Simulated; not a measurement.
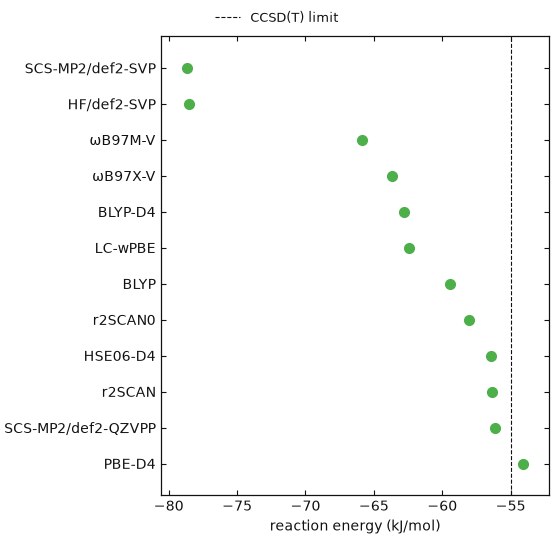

Electronic reaction energy of CH₅BTe (CB[TeH]) + SiNH₅ (N[SiH3]) → CH₈BNSi (CBN[SiH3]) + H₂Te ([TeH2]) (SMILES in brackets) at several levels (functionals in def2-TZVPP unless a basis is named), isolated molecules at PBE0-D4 triple-zeta geometries, minima by their frequencies, no zero-point or thermal terms. The line is frozen-core CCSD(T) at the basis limit (MP2 extrapolated from triple and quadruple zeta, plus CCSD(T) less MP2 in a smaller set). No dispersion term is added to LC-wPBE, BLYP, r2SCAN0 and r2SCAN. The distance of SCS-MP2/def2-SVP, HF/def2-SVP and SCS-MP2/def2-QZVPP to the limit includes basis error. Core potentials past Kr. The limit lies 4.9 kJ/mol from CCSD(T)/def2-TZVPP, so the line itself is uncertain by a part of that.

Which level comes closest to the line (CCSD(T) limit), and which misses most?

Closest PBE-D4 (−54.1 kJ/mol), against −55.0 kJ/mol; farthest SCS-MP2/def2-SVP (−78.6 kJ/mol).

What do zero-point energy and temperature add?

Zero-point change −6.5 kJ/mol; at 298.15 K and 1 bar the CCSD(T) limit plus thermal terms gives an enthalpy of reaction of −61.1 and a free energy of −56.6 kJ/mol (harmonic PBE0-D4 modes, ideal gas).

Caveats: outer-core shells are correlated without core-valence functions, which makes the correlated values less sure; spin-orbit coupling is left out, and with Te it can shift these values; one conformer of each flexible molecule.
